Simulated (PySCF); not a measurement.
# AsH₄F, a complex of two parts: interaction energy, part 2 of 4

PySCF 2.14.0. Atoms count from 0, parts from 1.

### 4 Coupled-cluster interaction energy: CCSD(T) and MP2, 3.71 Å

Job settings and geometry (Å):

```
{"job": {"kind": "intercc", "basis": "aug-cc-pVDZ", "basis_mid": "aug-cc-pVTZ", "basis_large": "aug-cc-pVQZ"}, "charge": 0, "multiplicity": 1, "parts": [{"atoms": "0-1", "charge": 0, "multiplicity": 1}, {"atoms": "2-5", "charge": 0, "multiplicity": 1}]}
F      0.156994     0.493819    -0.330089
H     -0.395955    -0.195781    -0.589704
As    -0.476828    -0.153863     3.272966
H     -1.609695     0.568020     2.558943
H     -1.434562    -0.767720     4.286979
H     -0.593820    -1.366411     2.358730
```

Level: CCSD(T)/aug-cc-pVDZ and MP2/aug-cc-pVTZ, aug-cc-pVQZ counterpoise interaction energy, frozen core, gas phase.

Standard output:

```text
part 1, own basis, geometry of the cluster: E = -100.0608622559 (as before)

part 2, own basis, geometry of the cluster: E = -2235.9735200249 (as before)

part 1, own basis, relaxed alone: E = -100.0608781787 (as before)

part 2, own basis, relaxed alone: E = -2235.9735664766 (as before)

cluster
final grid: 6016 points
cycle   1  E = -2336.0345140164  dE = -2.283e-04  |g| = 5.043e-03  |ddm| = 1.523e-01
cycle   2  E = -2336.0345268439  dE = -1.283e-05  |g| = 1.736e-03  |ddm| = 2.048e-02
cycle   3  E = -2336.0345282686  dE = -1.425e-06  |g| = 7.675e-04  |ddm| = 4.480e-03
cycle   4  E = -2336.0345285530  dE = -2.845e-07  |g| = 1.878e-04  |ddm| = 2.341e-03
cycle   5  E = -2336.0345285801  dE = -2.707e-08  |g| = 5.821e-05  |ddm| = 7.029e-04
cycle   6  E = -2336.0345285822  dE = -2.041e-09  |g| = 1.991e-05  |ddm| = 1.746e-04
cycle   7  E = -2336.0345285824  dE = -2.210e-10  |g| = 4.592e-06  |ddm| = 5.425e-05
converged SCF energy = -2336.0345285824

part 1 in the basis of the cluster
final grid: 6016 points
cycle   1  E = -100.0608995976  dE = -3.739e-05  |g| = 1.219e-03  |ddm| = 1.351e-01
cycle   2  E = -100.0609001469  dE = -5.493e-07  |g| = 1.766e-04  |ddm| = 1.371e-02
cycle   3  E = -100.0609001614  dE = -1.452e-08  |g| = 1.524e-05  |ddm| = 1.893e-03
cycle   4  E = -100.0609001615  dE = -1.284e-10  |g| = 2.229e-06  |ddm| = 1.273e-04
converged SCF energy = -100.0609001615

part 2 in the basis of the cluster
final grid: 6016 points
cycle   1  E = -2235.9735268038  dE = -6.827e-06  |g| = 4.202e-04  |ddm| = 5.629e-02
cycle   2  E = -2235.9735268821  dE = -7.828e-08  |g| = 5.757e-05  |ddm| = 6.422e-03
cycle   3  E = -2235.9735268838  dE = -1.716e-09  |g| = 1.455e-05  |ddm| = 9.736e-04
cycle   4  E = -2235.9735268838  dE = -2.956e-11  |g| = 2.465e-06  |ddm| = 5.336e-05
converged SCF energy = -2235.9735268838

Interaction energy (kcal/mol)
  counterpoise       -0.508
  uncorrected        -0.762
  dispersion part     0.000
  deformation         0.031
  binding            -0.476

Decomposition of the uncorrected value (kcal/mol)
  electrostatic      -0.382
  Pauli               0.442
  orbital            -0.152
  dispersion          0.000
  correlation        -0.670

Charge of each part in the cluster: 0.001 -0.001
part 1, own basis, geometry of the cluster: E = -100.0683314223 (as before)

part 2, own basis, geometry of the cluster: E = -2235.9770692957 (as before)

part 1, own basis, relaxed alone: E = -100.0683486116 (as before)

part 2, own basis, relaxed alone: E = -2235.9771181669 (as before)

cluster
final grid: 6016 points
cycle   1  E = -2336.0455154007  dE = -1.971e-04  |g| = 5.123e-03  |ddm| = 1.433e-01
cycle   2  E = -2336.0455275230  dE = -1.212e-05  |g| = 1.821e-03  |ddm| = 2.162e-02
cycle   3  E = -2336.0455289196  dE = -1.397e-06  |g| = 7.978e-04  |ddm| = 5.969e-03
cycle   4  E = -2336.0455292254  dE = -3.058e-07  |g| = 2.111e-04  |ddm| = 2.477e-03
cycle   5  E = -2336.0455292580  dE = -3.258e-08  |g| = 4.955e-05  |ddm| = 8.245e-04
cycle   6  E = -2336.0455292601  dE = -2.050e-09  |g| = 1.726e-05  |ddm| = 2.167e-04
cycle   7  E = -2336.0455292602  dE = -1.455e-10  |g| = 5.305e-06  |ddm| = 4.330e-05
converged SCF energy = -2336.0455292602

part 1 in the basis of the cluster
final grid: 6016 points
cycle   1  E = -100.0683548988  dE = -2.350e-05  |g| = 9.061e-04  |ddm| = 1.243e-01
cycle   2  E = -100.0683551310  dE = -2.322e-07  |g| = 1.042e-04  |ddm| = 1.125e-02
cycle   3  E = -100.0683551349  dE = -3.913e-09  |g| = 1.127e-05  |ddm| = 1.364e-03
cycle   4  E = -100.0683551350  dE = -3.956e-11  |g| = 5.700e-06  |ddm| = 4.572e-05
converged SCF energy = -100.0683551350

part 2 in the basis of the cluster
final grid: 6016 points
cycle   1  E = -2235.9770710043  dE = -1.699e-06  |g| = 2.102e-04  |ddm| = 4.565e-02
cycle   2  E = -2235.9770710181  dE = -1.379e-08  |g| = 2.213e-05  |ddm| = 4.435e-03
cycle   3  E = -2235.9770710183  dE = -2.160e-10  |g| = 1.639e-06  |ddm| = 6.052e-04
converged SCF energy = -2235.9770710183

Interaction energy (kcal/mol)
  counterpoise       -0.527
  uncorrected        -0.712
  dispersion part     0.000
  deformation         0.041
  binding            -0.486

Decomposition of the uncorrected value (kcal/mol)
  electrostatic      -0.378
  Pauli               0.430
  orbital            -0.132
  dispersion          0.000
  correlation        -0.631

Charge of each part in the cluster: 0.001 -0.001
part 1 in the basis of the cluster: E(HF) = -100.033359369  E2 = -0.222690586  E(CCSD corr) = -0.226374020  (T) = -0.004196877
part 2 in the basis of the cluster: E(HF) = -2235.900242988  E2 = -0.153340294  E(CCSD corr) = -0.180423664  (T) = -0.005231511
cluster: E(HF) = -2335.933681108  E2 = -0.376639353  E(CCSD corr) = -0.407369269  (T) = -0.009525856

Counterpoise interaction energy (kcal/mol)
  hf_small                  -0.049
  mp2_small                 -0.431
  ccsd_small                -0.408
  ccsdt_small               -0.469
  hf_large                  -0.065
  mp2_large                 -0.527
  hf_middle                 -0.064
  mp2_middle                -0.508
  scs_mp2_large             -0.424
  mp2_limit                 -0.541
  ccsdt_less_mp2            -0.038
  ccsdt_limit_estimate      -0.579
  bsse_mp2_large             0.185
```

It took 98 s on 1 thread of Arm Neoverse V1, shared host; peak memory 1.1 GiB.

Contacts at this geometry (a selection, picked against the atoms' radii; other short pairs can be missing):

| atoms | distance (Å) | kind (by distance and angle) | angle (°) |
| --- | --- | --- | --- |
| F0···As2 | 3.71 | beyond van der Waals contact | – |

Differences are taken before rounding.

```
                 method  interaction energy (kcal/mol)  from CCSD(T), limit estimate (kcal/mol)
         HF/aug-cc-pVDZ                          -0.05                                    +0.53
        MP2/aug-cc-pVDZ                          -0.43                                    +0.15
       CCSD/aug-cc-pVDZ                          -0.41                                    +0.17
    CCSD(T)/aug-cc-pVDZ                          -0.47                                    +0.11
         HF/aug-cc-pVQZ                          -0.06                                    +0.51
        MP2/aug-cc-pVQZ                          -0.53                                    +0.05
    SCS-MP2/aug-cc-pVQZ                          -0.42                                    +0.16
      MP2, extrapolated                          -0.54                                    +0.04
CCSD(T), limit estimate                          -0.58                                        0
```

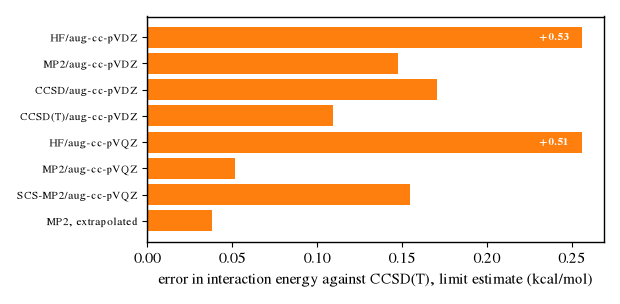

Deviations from CCSD(T), limit estimate, method by method. Bars with a number in them are cut short.

### 5 Coupled-cluster interaction energy: CCSD(T) and MP2, 3.89 Å

The job, as its differences from that of step 4:

```diff
@@ -3,5 +3,5 @@
 H     -0.395955    -0.195781    -0.589704
-As    -0.476828    -0.153863     3.272966
-H     -1.609695     0.568020     2.558943
-H     -1.434562    -0.767720     4.286979
-H     -0.593820    -1.366411     2.358730
+As    -0.507010    -0.184705     3.444540
+H     -1.639877     0.537178     2.730517
+H     -1.464744    -0.798562     4.458553
+H     -0.624002    -1.397253     2.530304
```

With the program's defaults for keys left out, this is: CCSD(T)/aug-cc-pVDZ and MP2/aug-cc-pVTZ, aug-cc-pVQZ counterpoise interaction energy, frozen core, gas phase.

Standard output:

```text
part 1, own basis, geometry of the cluster: E = -100.0608622559 (as before)

part 2, own basis, geometry of the cluster: E = -2235.9735200249 (as before)

part 1, own basis, relaxed alone: E = -100.0608781787 (as before)

part 2, own basis, relaxed alone: E = -2235.9735664766 (as before)

cluster
final grid: 6016 points
cycle   1  E = -2336.0345677960  dE = -1.607e-04  |g| = 4.201e-03  |ddm| = 1.304e-01
cycle   2  E = -2336.0345768240  dE = -9.028e-06  |g| = 1.397e-03  |ddm| = 1.699e-02
cycle   3  E = -2336.0345778249  dE = -1.001e-06  |g| = 6.128e-04  |ddm| = 3.893e-03
cycle   4  E = -2336.0345780151  dE = -1.902e-07  |g| = 1.543e-04  |ddm| = 1.995e-03
cycle   5  E = -2336.0345780343  dE = -1.912e-08  |g| = 4.657e-05  |ddm| = 6.067e-04
cycle   6  E = -2336.0345780357  dE = -1.404e-09  |g| = 1.700e-05  |ddm| = 1.482e-04
cycle   7  E = -2336.0345780358  dE = -1.564e-10  |g| = 3.916e-06  |ddm| = 4.407e-05
converged SCF energy = -2336.0345780358

part 1 in the basis of the cluster
final grid: 6016 points
cycle   1  E = -100.0608921900  dE = -2.998e-05  |g| = 1.099e-03  |ddm| = 1.154e-01
cycle   2  E = -100.0608926513  dE = -4.614e-07  |g| = 1.625e-04  |ddm| = 1.108e-02
cycle   3  E = -100.0608926639  dE = -1.259e-08  |g| = 1.399e-05  |ddm| = 1.613e-03
cycle   4  E = -100.0608926640  dE = -1.090e-10  |g| = 1.763e-06  |ddm| = 1.339e-04
converged SCF energy = -100.0608926640

part 2 in the basis of the cluster
final grid: 6016 points
cycle   1  E = -2235.9735262272  dE = -6.126e-06  |g| = 4.049e-04  |ddm| = 5.572e-02
cycle   2  E = -2235.9735263015  dE = -7.435e-08  |g| = 5.505e-05  |ddm| = 6.160e-03
cycle   3  E = -2235.9735263031  dE = -1.613e-09  |g| = 1.227e-05  |ddm| = 9.014e-04
cycle   4  E = -2235.9735263031  dE = -1.683e-11  |g| = 2.339e-06  |ddm| = 4.336e-05
converged SCF energy = -2235.9735263031

Interaction energy (kcal/mol)
  counterpoise       -0.435
  uncorrected        -0.642
  dispersion part     0.000
  deformation         0.031
  binding            -0.404

Decomposition of the uncorrected value (kcal/mol)
  electrostatic      -0.252
  Pauli               0.237
  orbital            -0.107
  dispersion          0.000
  correlation        -0.519

Charge of each part in the cluster: 0.001 -0.001
part 1, own basis, geometry of the cluster: E = -100.0683314223 (as before)

part 2, own basis, geometry of the cluster: E = -2235.9770692957 (as before)

part 1, own basis, relaxed alone: E = -100.0683486116 (as before)

part 2, own basis, relaxed alone: E = -2235.9771181669 (as before)

cluster
final grid: 6016 points
cycle   1  E = -2336.0455715654  dE = -1.373e-04  |g| = 4.276e-03  |ddm| = 1.386e-01
cycle   2  E = -2336.0455800828  dE = -8.517e-06  |g| = 1.477e-03  |ddm| = 1.935e-02
cycle   3  E = -2336.0455810612  dE = -9.785e-07  |g| = 6.461e-04  |ddm| = 5.184e-03
cycle   4  E = -2336.0455812699  dE = -2.087e-07  |g| = 1.790e-04  |ddm| = 2.099e-03
cycle   5  E = -2336.0455812934  dE = -2.350e-08  |g| = 4.078e-05  |ddm| = 7.145e-04
cycle   6  E = -2336.0455812949  dE = -1.497e-09  |g| = 1.332e-05  |ddm| = 1.875e-04
cycle   7  E = -2336.0455812950  dE = -7.230e-11  |g| = 4.469e-06  |ddm| = 3.440e-05
converged SCF energy = -2336.0455812950

part 1 in the basis of the cluster
final grid: 6016 points
cycle   1  E = -100.0683495202  dE = -1.812e-05  |g| = 7.662e-04  |ddm| = 1.246e-01
cycle   2  E = -100.0683496987  dE = -1.785e-07  |g| = 8.874e-05  |ddm| = 1.061e-02
cycle   3  E = -100.0683497018  dE = -3.111e-09  |g| = 8.901e-06  |ddm| = 1.221e-03
cycle   4  E = -100.0683497019  dE = -2.936e-11  |g| = 4.220e-06  |ddm| = 3.819e-05
converged SCF energy = -100.0683497019

part 2 in the basis of the cluster
final grid: 6016 points
cycle   1  E = -2235.9770708995  dE = -1.456e-06  |g| = 1.868e-04  |ddm| = 4.168e-02
cycle   2  E = -2235.9770709110  dE = -1.148e-08  |g| = 1.928e-05  |ddm| = 4.069e-03
cycle   3  E = -2235.9770709112  dE = -1.810e-10  |g| = 1.505e-06  |ddm| = 5.569e-04
converged SCF energy = -2235.9770709112

Interaction energy (kcal/mol)
  counterpoise       -0.448
  uncorrected        -0.594
  dispersion part     0.000
  deformation         0.041
  binding            -0.408

Decomposition of the uncorrected value (kcal/mol)
  electrostatic      -0.252
  Pauli               0.232
  orbital            -0.092
  dispersion          0.000
  correlation        -0.480

Charge of each part in the cluster: 0.001 -0.001
part 1 in the basis of the cluster: E(HF) = -100.033340224  E2 = -0.222666296  E(CCSD corr) = -0.226349469  (T) = -0.004190568
part 2 in the basis of the cluster: E(HF) = -2235.900223395  E2 = -0.153273292  E(CCSD corr) = -0.180359044  (T) = -0.005226757
cluster: E(HF) = -2335.933699598  E2 = -0.376412231  E(CCSD corr) = -0.407155936  (T) = -0.009491568

Counterpoise interaction energy (kcal/mol)
  hf_small                  -0.085
  mp2_small                 -0.382
  ccsd_small                -0.366
  ccsdt_small               -0.413
  hf_large                  -0.101
  mp2_large                 -0.448
  hf_middle                 -0.100
  mp2_middle                -0.435
  scs_mp2_large             -0.371
  mp2_limit                 -0.457
  ccsdt_less_mp2            -0.031
  ccsdt_limit_estimate      -0.488
  bsse_mp2_large             0.145
```

Run time: 98 s. Hardware: 1 thread of Arm Neoverse V1, shared host; peak memory 1.1 GiB.

Contacts at this geometry (a selection, picked against the atoms' radii; other short pairs can be missing):

| atoms | distance (Å) | kind (by distance and angle) | angle (°) |
| --- | --- | --- | --- |
| F0···As2 | 3.89 | beyond van der Waals contact | – |

```csv
method,interaction energy (kcal/mol),"from CCSD(T), limit estimate (kcal/mol)"
HF/aug-cc-pVDZ,-0.09,+0.40
MP2/aug-cc-pVDZ,-0.38,+0.11
CCSD/aug-cc-pVDZ,-0.37,+0.12
CCSD(T)/aug-cc-pVDZ,-0.41,+0.08
HF/aug-cc-pVQZ,-0.10,+0.39
MP2/aug-cc-pVQZ,-0.45,+0.04
SCS-MP2/aug-cc-pVQZ,-0.37,+0.12
"MP2, extrapolated",-0.46,+0.03
"CCSD(T), limit estimate",-0.49,0
```

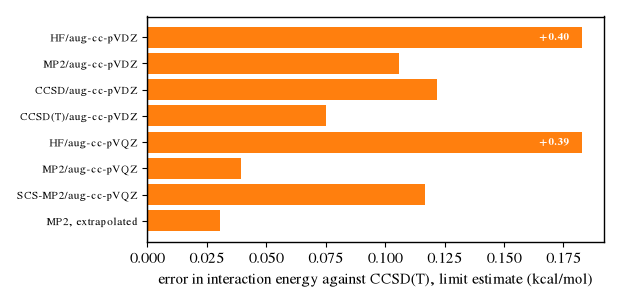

How far each level lands from CCSD(T), limit estimate. Bars with a number in them are cut short.

### 6 Coupled-cluster interaction energy: CCSD(T) and MP2, 3.36 Å

The job, as its differences from that of step 5:

```diff
@@ -3,5 +3,5 @@
 H     -0.395955    -0.195781    -0.589704
-As    -0.507010    -0.184705     3.444540
-H     -1.639877     0.537178     2.730517
-H     -1.464744    -0.798562     4.458553
-H     -0.624002    -1.397253     2.530304
+As    -0.416464    -0.092179     2.929818
+H     -1.549331     0.629704     2.215795
+H     -1.374198    -0.706036     3.943831
+H     -0.533456    -1.304727     2.015582
```

Method: CCSD(T)/aug-cc-pVDZ and MP2/aug-cc-pVTZ, aug-cc-pVQZ counterpoise interaction energy, frozen core, gas phase.

Standard output:

```text
part 1, own basis, geometry of the cluster: E = -100.0608622559 (as before)

part 2, own basis, geometry of the cluster: E = -2235.9735200249 (as before)

part 1, own basis, relaxed alone: E = -100.0608781787 (as before)

part 2, own basis, relaxed alone: E = -2235.9735664766 (as before)

cluster
final grid: 6016 points
cycle   1  E = -2336.0339746230  dE = -5.035e-04  |g| = 7.786e-03  |ddm| = 1.859e-01
cycle   2  E = -2336.0340030066  dE = -2.838e-05  |g| = 3.002e-03  |ddm| = 2.877e-02
cycle   3  E = -2336.0340062500  dE = -3.243e-06  |g| = 1.274e-03  |ddm| = 6.243e-03
cycle   4  E = -2336.0340070087  dE = -7.586e-07  |g| = 2.854e-04  |ddm| = 3.603e-03
cycle   5  E = -2336.0340070673  dE = -5.867e-08  |g| = 9.122e-05  |ddm| = 9.742e-04
cycle   6  E = -2336.0340070718  dE = -4.457e-09  |g| = 2.786e-05  |ddm| = 2.531e-04
cycle   7  E = -2336.0340070722  dE = -4.452e-10  |g| = 6.697e-06  |ddm| = 8.030e-05
converged SCF energy = -2336.0340070722

part 1 in the basis of the cluster
final grid: 6016 points
cycle   1  E = -100.0609258715  dE = -6.366e-05  |g| = 1.567e-03  |ddm| = 1.573e-01
cycle   2  E = -100.0609266258  dE = -7.543e-07  |g| = 1.983e-04  |ddm| = 1.726e-02
cycle   3  E = -100.0609266418  dE = -1.596e-08  |g| = 1.981e-05  |ddm| = 2.403e-03
cycle   4  E = -100.0609266419  dE = -1.546e-10  |g| = 8.865e-06  |ddm| = 1.023e-04
converged SCF energy = -100.0609266419

part 2 in the basis of the cluster
final grid: 6016 points
cycle   1  E = -2235.9735302769  dE = -1.064e-05  |g| = 5.302e-04  |ddm| = 5.741e-02
cycle   2  E = -2235.9735303790  dE = -1.021e-07  |g| = 6.894e-05  |ddm| = 6.324e-03
cycle   3  E = -2235.9735303810  dE = -1.991e-09  |g| = 2.112e-05  |ddm| = 9.872e-04
cycle   4  E = -2235.9735303811  dE = -5.184e-11  |g| = 2.805e-06  |ddm| = 7.433e-05
converged SCF energy = -2235.9735303811

Interaction energy (kcal/mol)
  counterpoise       -0.501
  uncorrected        -0.913
  dispersion part     0.000
  deformation         0.031
  binding            -0.470

Decomposition of the uncorrected value (kcal/mol)
  electrostatic      -0.934
  Pauli               1.506
  orbital            -0.336
  dispersion          0.000
  correlation        -1.148

Charge of each part in the cluster: 0.003 -0.003
part 1, own basis, geometry of the cluster: E = -100.0683314223 (as before)

part 2, own basis, geometry of the cluster: E = -2235.9770692957 (as before)

part 1, own basis, relaxed alone: E = -100.0683486116 (as before)

part 2, own basis, relaxed alone: E = -2235.9771181669 (as before)

cluster
final grid: 6016 points
cycle   1  E = -2336.0449677904  dE = -4.446e-04  |g| = 7.929e-03  |ddm| = 1.582e-01
cycle   2  E = -2336.0449952327  dE = -2.744e-05  |g| = 3.135e-03  |ddm| = 2.769e-02
cycle   3  E = -2336.0449984843  dE = -3.252e-06  |g| = 1.306e-03  |ddm| = 8.036e-03
cycle   4  E = -2336.0449992779  dE = -7.936e-07  |g| = 3.031e-04  |ddm| = 3.761e-03
cycle   5  E = -2336.0449993447  dE = -6.676e-08  |g| = 7.754e-05  |ddm| = 1.120e-03
cycle   6  E = -2336.0449993490  dE = -4.345e-09  |g| = 2.821e-05  |ddm| = 3.085e-04
cycle   7  E = -2336.0449993493  dE = -3.020e-10  |g| = 7.808e-06  |ddm| = 7.120e-05
converged SCF energy = -2336.0449993493

part 1 in the basis of the cluster
final grid: 6016 points
cycle   1  E = -100.0683729990  dE = -4.158e-05  |g| = 1.310e-03  |ddm| = 1.306e-01
cycle   2  E = -100.0683734375  dE = -4.385e-07  |g| = 1.545e-04  |ddm| = 1.154e-02
cycle   3  E = -100.0683734453  dE = -7.777e-09  |g| = 1.732e-05  |ddm| = 1.452e-03
cycle   4  E = -100.0683734454  dE = -8.978e-11  |g| = 8.765e-06  |ddm| = 7.539e-05
converged SCF energy = -100.0683734454

part 2 in the basis of the cluster
final grid: 6016 points
cycle   1  E = -2235.9770712372  dE = -2.316e-06  |g| = 2.448e-04  |ddm| = 5.256e-02
cycle   2  E = -2235.9770712546  dE = -1.743e-08  |g| = 2.621e-05  |ddm| = 4.989e-03
cycle   3  E = -2235.9770712549  dE = -2.869e-10  |g| = 3.177e-06  |ddm| = 6.703e-04
converged SCF energy = -2235.9770712549

Interaction energy (kcal/mol)
  counterpoise       -0.549
  uncorrected        -0.850
  dispersion part     0.000
  deformation         0.041
  binding            -0.508

Decomposition of the uncorrected value (kcal/mol)
  electrostatic      -0.917
  Pauli               1.468
  orbital            -0.299
  dispersion          0.000
  correlation        -1.102

Charge of each part in the cluster: 0.003 -0.003
part 1 in the basis of the cluster: E(HF) = -100.033414900  E2 = -0.222756101  E(CCSD corr) = -0.226440141  (T) = -0.004213515
part 2 in the basis of the cluster: E(HF) = -2235.900300823  E2 = -0.153527202  E(CCSD corr) = -0.180604041  (T) = -0.005245571
cluster: E(HF) = -2335.933244622  E2 = -0.377289396  E(CCSD corr) = -0.407970764  (T) = -0.009625974

Counterpoise interaction energy (kcal/mol)
  hf_small                   0.296
  mp2_small                 -0.336
  ccsd_small                -0.286
  ccsdt_small               -0.391
  hf_large                   0.280
  mp2_large                 -0.549
  hf_middle                  0.282
  mp2_middle                -0.501
  scs_mp2_large             -0.361
  mp2_limit                 -0.581
  ccsdt_less_mp2            -0.055
  ccsdt_limit_estimate      -0.636
  bsse_mp2_large             0.302
```

It took 100 s on 1 thread of Arm Neoverse V1, shared host; peak memory 1.1 GiB.

Contacts at this geometry (a selection, picked against the atoms' radii; other short pairs can be missing):

```csv
atoms,distance (Å),kind (by distance and angle),angle (°)
F0···As2,3.36,at van der Waals distance,–
```

Differences are taken before rounding.

```
                 method  interaction energy (kcal/mol)  from CCSD(T), limit estimate (kcal/mol)
         HF/aug-cc-pVDZ                           0.30                                    +0.93
        MP2/aug-cc-pVDZ                          -0.34                                    +0.30
       CCSD/aug-cc-pVDZ                          -0.29                                    +0.35
    CCSD(T)/aug-cc-pVDZ                          -0.39                                    +0.25
         HF/aug-cc-pVQZ                           0.28                                    +0.92
        MP2/aug-cc-pVQZ                          -0.55                                    +0.09
    SCS-MP2/aug-cc-pVQZ                          -0.36                                    +0.27
      MP2, extrapolated                          -0.58                                    +0.05
CCSD(T), limit estimate                          -0.64                                        0
```

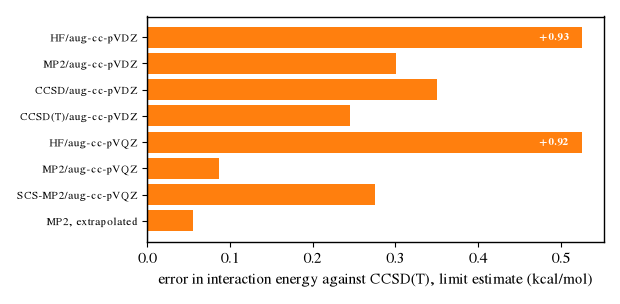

How far each level lands from CCSD(T), limit estimate. Bars with a number in them are cut short.

(Part 2 of 4 ends here.)
